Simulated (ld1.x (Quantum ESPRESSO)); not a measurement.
# A PAW potential for erbium, from input to tests

Aim: build the potential from the settings below, then test how well it stands in for the atom: other configurations, scattering, ghost states and the plane-wave cutoff that it needs.

Program: ld1.x (Quantum ESPRESSO) 7.5. Reference atom: PBEsol, scalar-relativistic, spherical and spin-unpolarised. All values are calculated.

### 1 Settings

Typed settings, in words:

* element: erbium (Er, Z = 68)
* type: PAW
* frozen core: [Kr] 4d10
* valence charge: 22
* reference configuration: 4f12 5s2 5p6 5d0 6s2 6p0
* partial waves: 5s (bound): rcut 1.65, rcutus 2.20 bohr; 6s (bound): rcut 1.65, rcutus 2.20 bohr; 5p (bound): rcut 2.00, rcutus 2.30 bohr; 6p (bound, empty): rcut 2.00, rcutus 2.30 bohr; 5d (bound, empty): rcut 2.30, rcutus 2.80 bohr; 5d channel at 4.85 Ry: rcut 2.30, rcutus 2.80 bohr; 4f (bound): rcut 1.05, rcutus 1.20 bohr; 4f channel at 0.35 Ry: rcut 1.05, rcutus 1.20 bohr
* local potential: all-electron potential smoothed inside 1.40 bohr (lloc = -2)
* core correction: a·sin(br)/r model core, default radius (core density twice the valence density)
* augmentation charge: PSQ, inside the norm-conserving radii

The nodes and maxima of the atom's own shells, from an earlier all-electron run, set the scale for the radii.

All-electron outer shells of the reference configuration (PBEsol, scalar-relativistic, ld1.x):

```json
{"shell": "4p", "level (eV)": "-314.23", "outermost node (bohr)": "0.27", "outermost maximum (bohr)": "0.49"}
{"shell": "4d", "level (eV)": "-165.22", "outermost node (bohr)": "0.25", "outermost maximum (bohr)": "0.51"}
{"shell": "5s", "level (eV)": "-51.90", "outermost node (bohr)": "0.60", "outermost maximum (bohr)": "1.11"}
{"shell": "5p", "level (eV)": "-26.42", "outermost node (bohr)": "0.65", "outermost maximum (bohr)": "1.28"}
{"shell": "6s", "level (eV)": "-3.85", "outermost node (bohr)": "1.52", "outermost maximum (bohr)": "3.38"}
{"shell": "4f", "level (eV)": "-3.18", "outermost node (bohr)": "–", "outermost maximum (bohr)": "0.51"}
{"shell": "6p", "level (eV)": "-1.11", "outermost node (bohr)": "1.87", "outermost maximum (bohr)": "4.68"}
{"shell": "5d", "level (eV)": "-0.93", "outermost node (bohr)": "0.73", "outermost maximum (bohr)": "2.10"}
```

### 2 Generating the potential

The input, Er.in:

```
 &input
   title='Er', zed=68., rel=1, dft='PBESOL', iswitch=3,
   config='[Xe] 4f12 5d0 6s2 6p0',
   nld=4, rlderiv=3.05, eminld=-6.0, emaxld=5.0, deld=0.02
 /
 &inputp
   pseudotype=3, lpaw=.true., tm=.true., lloc=-2, rcloc=1.40,
   nlcc=.true.,
   which_augfun='PSQ', rmatch_augfun_nc=.true.,
   file_pseudopw='Er.UPF', file_wfcaegen='ae.wfc', file_wfcncgen='nc.wfc', file_beta='beta', file_chi='chi', file_wfcusgen='us.wfc'
 /
8
5S  1  0   2.00   0.00  1.65  2.20  0.0
6S  2  0   2.00   0.00  1.65  2.20  0.0
5P  2  1   6.00   0.00  2.00  2.30  0.0
6P  3  1   0.00   0.00  2.00  2.30  0.0
5D  3  2   0.00   0.00  2.30  2.80  0.0
5D  3  2   0.00   4.85  2.30  2.80  0.0
4F  4  3  12.00   0.00  1.05  1.20  0.0
4F  4  3   0.00   0.35  1.05  1.20  0.0
 &test
   configts(1)='4f12 5s2 5p6 5d0 6s2 6p0'
 /
```

The run is started by

```bash
$ ld1.x < Er.in > Er.out
```

What the program wrote to Er.out (without the banner and most projector matrices):

```text
     Program LD1 v.7.5
     --------------------------- All-electron run ----------------------------

     Er
     scalar relativistic calculation

     atomic number is 68.00
     dft =PBESOL   lsd =0 sic =0 latt =0  beta=0.20 tr2=1.0E-14
     Exchange-correlation= PBESOL
                           (   1   4  10   8   0   0   0)
     mesh =1267 r(mesh) = 100.03222 a.u. xmin = -7.00 dx = 0.01250
     1 Ry =  13.60569312 eV, c = 137.03599908

     n l     nl                  e(Ry)          e(Ha)          e(eV)
     1 0     1S 1( 2.00)     -4215.4668     -2107.7334    -57354.3471
     2 0     2S 1( 2.00)      -708.2015      -354.1007     -9635.5719
     2 1     2P 1( 6.00)      -626.4131      -313.2065     -8522.7840
     3 0     3S 1( 2.00)      -158.6633       -79.3317     -2158.7247
     3 1     3P 1( 6.00)      -133.7893       -66.8947     -1820.2966
     4 0     4S 1( 2.00)       -31.2759       -15.6379      -425.5296
     4 1     4P 1( 6.00)       -23.0954       -11.5477      -314.2293
     3 2     3D 1(10.00)      -102.6543       -51.3272     -1396.6829
     5 0     5S 1( 2.00)        -3.8149        -1.9074       -51.9044
     5 1     5P 1( 6.00)        -1.9415        -0.9708       -26.4156
     4 2     4D 1(10.00)       -12.1437        -6.0718      -165.2234
     4 3     4F 1(12.00)        -0.2338        -0.1169        -3.1809
     5 2     5D 1( 0.00)        -0.0683        -0.0342        -0.9299
     6 0     6S 1( 2.00)        -0.2829        -0.1414        -3.8485
     6 1     6P 1( 0.00)        -0.0818        -0.0409        -1.1130

     final scf error:  7.0E-15 reached in  32 iterations

     Etot =  -26164.364000 Ry,  -13082.182000 Ha, -355984.307337 eV

     Ekin =   28368.244532 Ry,   14184.122266 Ha,  385969.629546 eV
     Encl =  -64225.607752 Ry,  -32112.803876 Ha, -873833.909714 eV
     Eh   =   10239.858963 Ry,    5119.929481 Ha,  139320.378668 eV
     Exc  =    -546.859743 Ry,    -273.429871 Ha,   -7440.405838 eV

     normalization and overlap integrals

     s(1S/1S) =  1.000000  <r> =   0.0204  <r2> =    0.0006  r(max) =   0.0128
     s(2S/2S) =  1.000000  <r> =   0.0865  <r2> =    0.0088  r(max) =   0.0728
     s(2P/2P) =  1.000000  <r> =   0.0767  <r2> =    0.0072  r(max) =   0.0596
     s(3S/3S) =  1.000000  <r> =   0.2254  <r2> =    0.0581  r(max) =   0.2081
     s(3P/3P) =  1.000000  <r> =   0.2246  <r2> =    0.0585  r(max) =   0.2030
     s(4S/4S) =  1.000000  <r> =   0.5082  <r2> =    0.2917  r(max) =   0.4750
     s(4P/4P) =  1.000000  <r> =   0.5392  <r2> =    0.3309  r(max) =   0.4931
     s(3D/3D) =  1.000000  <r> =   0.2038  <r2> =    0.0488  r(max) =   0.1662
     s(5S/5S) =  1.000000  <r> =   1.2529  <r2> =    1.7701  r(max) =   1.1113
     s(5P/5P) =  1.000000  <r> =   1.4969  <r2> =    2.5603  r(max) =   1.2751
     s(4D/4D) =  1.000000  <r> =   0.5839  <r2> =    0.3960  r(max) =   0.5120
     s(4F/4F) =  1.000000  <r> =   0.8326  <r2> =    0.9766  r(max) =   0.5120
     s(5D/5D) =  1.000000  <r> =   3.6254  <r2> =   17.2824  r(max) =   2.1022
     s(6S/6S) =  1.000000  <r> =   4.0003  <r2> =   18.2613  r(max) =   3.3804
     s(6P/6P) =  1.000000  <r> =   5.8299  <r2> =   39.4844  r(max) =   4.6786

     ------------------------ End of All-electron run ------------------------

     --------------------- Generating PAW atomic setup --------------------

      Generating local potential from pseudized AE potential:
      Matching radius rcloc =   1.4000
      Enforcing V''(0)=0 (lloc=-2)

      Local pseudo, rcloc= 1.392 Estimated cut-off energy=    16.43 Ry

      Computing core charge for nlcc:

       r > 0.67 : true rho core
       r < 0.67 : rho core = a sin(br)/r    a=  71.10  b=   3.80

      Integrated core pseudo-charge :  17.92
      Wfc-us  5S rcutus= 2.183  Estimated cut-off energy=    11.78 Ry
      Wfc-us  6S rcutus= 2.183  Estimated cut-off energy=    23.93 Ry
      Wfc-us  5P rcutus= 2.294  Estimated cut-off energy=    16.07 Ry
      Wfc-us  6P rcutus= 2.294  Estimated cut-off energy=    29.34 Ry
      Wfc-us  5D rcutus= 2.802  Estimated cut-off energy=    14.31 Ry
      Wfc-us  5D rcutus= 2.802  Estimated cut-off energy=    16.89 Ry
      Wfc-us  4F rcutus= 1.198  Estimated cut-off energy=   110.43 Ry
      Wfc-us  4F rcutus= 1.198  Estimated cut-off energy=   117.53 Ry

     Required augmentation: PSQ   radius:    2.800000
      Problem with multipole  5  2:  5  2 l3=  4      0.0000263

     Q pseudized with Bessel functions
     Expected ecutrho=     537.7501 due to l1=  3   l2=  3

     Estimated PAW energy = -877.706173 Ryd

     The PAW screened D coefficients
     5.28217     3.58597     0.00000     0.00000     0.00000     0.00000
     0.00000     0.00000
     3.58597     1.84960     0.00000     0.00000     0.00000     0.00000
     0.00000     0.00000
     0.00000     0.00000     0.74308     0.62277     0.00000     0.00000
     0.00000     0.00000
     0.00000     0.00000     0.62277     0.21648     0.00000     0.00000
     0.00000     0.00000
     0.00000     0.00000     0.00000     0.00000     0.03082     0.07901
     0.00000     0.00000
     0.00000     0.00000     0.00000     0.00000     0.07901     0.65510
     0.00000     0.00000
     0.00000     0.00000     0.00000     0.00000     0.00000     0.00000
    -4.31522    -2.28111
     0.00000     0.00000     0.00000     0.00000     0.00000     0.00000
    -2.28111    -1.19970

     The PAW descreened D coefficients (US)
     0.81294    -0.12726     0.00000     0.00000     0.00000     0.00000
     0.00000     0.00000
    -0.12726    -0.73355     0.00000     0.00000     0.00000     0.00000
     0.00000     0.00000
     0.00000     0.00000     1.97217    -0.07317     0.00000     0.00000
     0.00000     0.00000
     0.00000     0.00000    -0.07317    -0.48116     0.00000     0.00000
     0.00000     0.00000
     0.00000     0.00000     0.00000     0.00000    -7.41990     0.98842
     0.00000     0.00000
     0.00000     0.00000     0.00000     0.00000     0.98842     3.28787
     0.00000     0.00000
     0.00000     0.00000     0.00000     0.00000     0.00000     0.00000
     2.61684     1.80752
     0.00000     0.00000     0.00000     0.00000     0.00000     0.00000
     1.80752     1.18929

     ------------------- End of pseudopotential generation -------------------

     [... the all-electron block is printed once more ...]


     Computing logarithmic derivative in   3.03971
     Computing logarithmic derivative in   3.03971
     Computing the partial wave expansion
     R is outside the sphere for l=    0 j= 0.00
     R is outside the sphere for l=    0 j= 0.00
     R is outside the sphere for l=    1 j= 0.00
     R is outside the sphere for l=    1 j= 0.00
     R is outside the sphere for l=    2 j= 0.00
     R is outside the sphere for l=    2 j= 0.00
     R is outside the sphere for l=    3 j= 0.00
     R is outside the sphere for l=    3 j= 0.00

     ---------------------- Testing the pseudopotential ----------------------

     Er
     scalar relativistic calculation

     atomic number is 68.00   valence charge is 22.00
     dft = SLA  PW   PSX  PSC   lsd =0 sic =0 latt =0  beta=0.20 tr2=1.0E-14
     mesh =1267 r(mesh) = 100.03222 xmin = -7.00 dx = 0.01250

     n l     nl             e AE (Ry)        e PS (Ry)    De AE-PS (Ry)
     4 3     4F   1(12.00)       -0.23379       -0.23401        0.00022
     1 0     5S   1( 2.00)       -3.81490       -3.81507        0.00017
     2 1     5P   1( 6.00)       -1.94151       -1.94167        0.00016
     3 2     5D   1( 0.00)       -0.06835       -0.06843        0.00009
     2 0     6S   1( 2.00)       -0.28286       -0.28292        0.00006
     3 1     6P   1( 0.00)       -0.08180       -0.08185        0.00004

     eps = 4.0E-15  iter = 11

     Etot =  -26164.364000 Ry,  -13082.182000 Ha, -355984.307337 eV
     Etotps =  -877.706190 Ry,    -438.853095 Ha,  -11941.801069 eV

     Ekin =     716.909130 Ry,     358.454565 Ha,    9754.045622 eV
     Encl =   -1421.122791 Ry,    -710.561396 Ha,  -19335.360590 eV
     Ehrt =     373.366884 Ry,     186.683442 Ha,    5079.915246 eV
     Ecxc =    -546.859412 Ry,    -273.429706 Ha,   -7440.401347 eV
     (Ecc =     -55.902451 Ry,     -27.951225 Ha,    -760.591587 eV)

     ---------------------- End of pseudopotential test ----------------------
```

It took 2.7 s on 1 thread of Neoverse-V2, shared host. This counts the later configuration tests of the new file too.

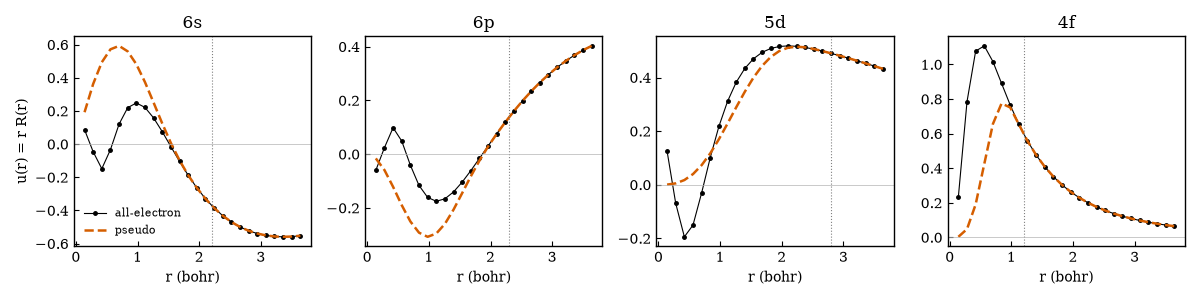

All-electron and pseudo partial waves (6s, 6p, 5d, 4f), with the matching radii dotted. The curves join 26 sampled radii, too few to resolve the innermost nodes.

(Continued in part 2 of 2.)
